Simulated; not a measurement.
**C$_{2}$H$_{2}$BrN: density, localisation and related maps**

```
atom    x (Å)    y (Å)    z (Å)
   N   0.4662  -1.9571   0.8362
   C   0.2729  -0.9050   0.4163
   C   0.0515   0.4254  -0.0996
  Br  -1.5567   0.5052  -1.1819
   H   0.8816   0.7324  -0.7330
   H  -0.0734   1.1352   0.7158
```

Geometry: PBE0-D4/def2-TZVP.

Theory: RKS PBE0-D4/def2-TZVPP.

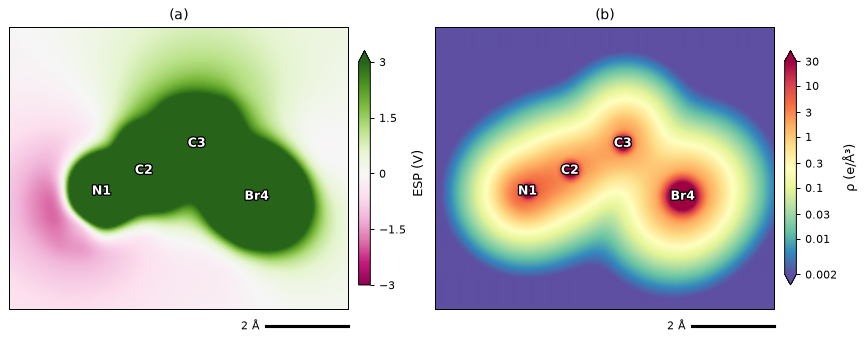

Figure 1. (a) electrostatic potential; (b) electron density on the plane of atoms C2, C3 and Br4.

**What does the map show?**

- The section cuts through N, C and Br sites.
- C–N (1.15 Å): ρ at the midpoint is about 3.7 e/Å³.
- C–C (1.44 Å): ρ at the midpoint is about 1.9 e/Å³.
- C–Br (1.94 Å): ρ is about 1.1 e/Å³ halfway.
- In this plane, outside the dense part of the molecule, the potential is most negative (−1.9 V) near N1.

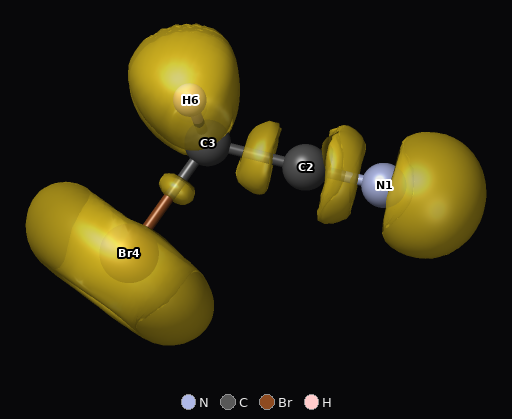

Figure 2. Isosurface of the ELF at 0.8 (yellow), seen across its widest extent. Core shells and regions of very low density are left out.

**Where are the electrons localised?**

The surface consists of one region between bonded Br–C atoms (shared pairs), one region between bonded C–C atoms (shared pairs), one region between bonded C–N atoms (shared pairs), two regions around hydrogen nuclei, one ring or bowl of non-bonding electrons around Br and one lobe on N, pointing away from the bonds (lone pairs).


C–N (1.15 Å): the ELF peaks at about 0.85 between the atoms: a short, multiple covalent bond. C–C (1.44 Å): the ELF peaks at about 0.95 between the atoms; a covalent bond.

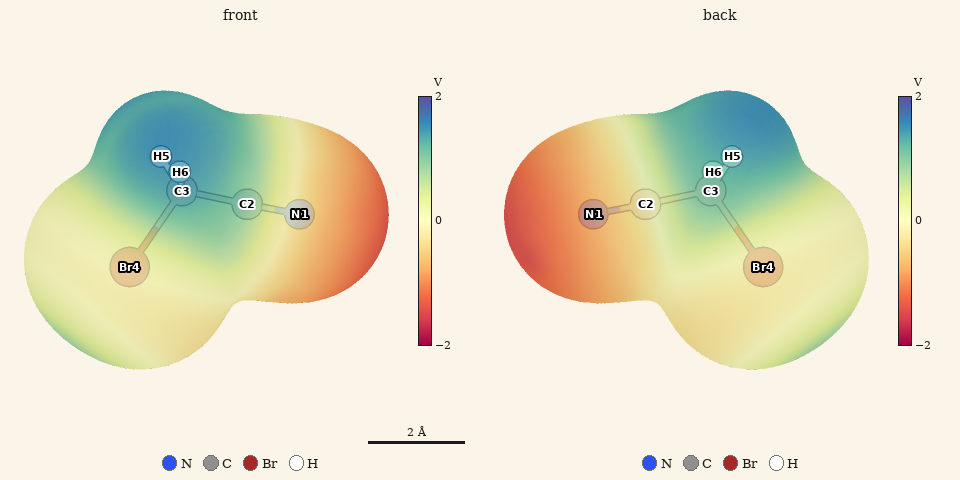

Figure 3. The molecular electrostatic potential painted on the density surface at 0.001 e/bohr³, seen from the front and from behind; red is negative and blue positive.

**Describe the electrostatic potential map.**

The most negative region (about −1.5 V) lies over N1, the most positive (about +1.6 V) over H5 and H6. Br4 shows a σ-hole: about +0.9 V at the tip opposite its bond, against about −0.1 V on its flanks. N1 is a likely acceptor of a hydrogen bond.

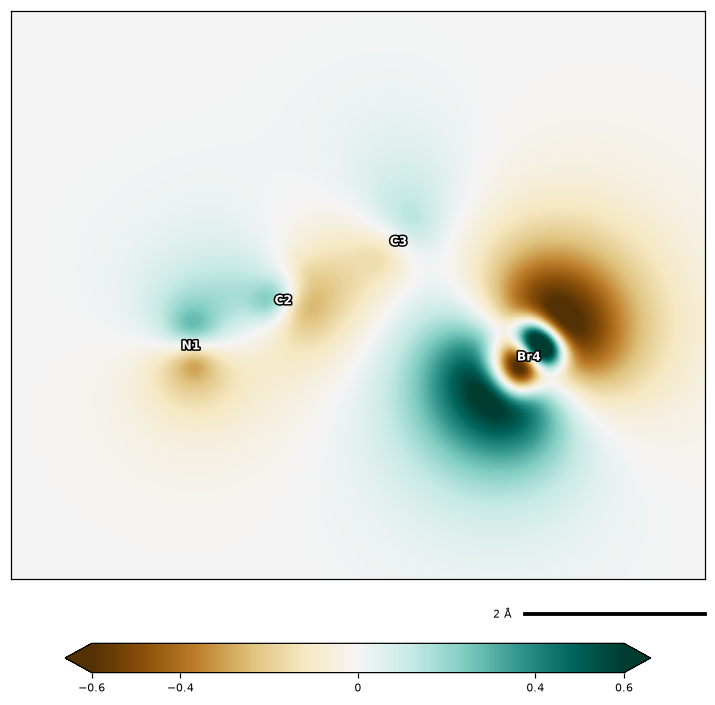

Figure 4. The HOMO−1 on the plane of atoms C2, C3 and Br4 (values in Å⁻³ᐟ²; the overall sign is arbitrary).

**What is the character of this orbital?**

Its weight (Hirshfeld) is mainly on Br4 (about 90 %); largely a lone pair of Br4. Its energy is −8.81 eV.

A run of the PBE0-D4/def2-TZVPP single point behind this (6 atoms in its input) needed 2.8 s of wall time on 2 threads of Arm Neoverse V1. The command was `dft run in.yaml --threads 2 --pin off --events-out ev --progress --plain --max-ram 4352MiB`. The host was shared, and the program was a development build.
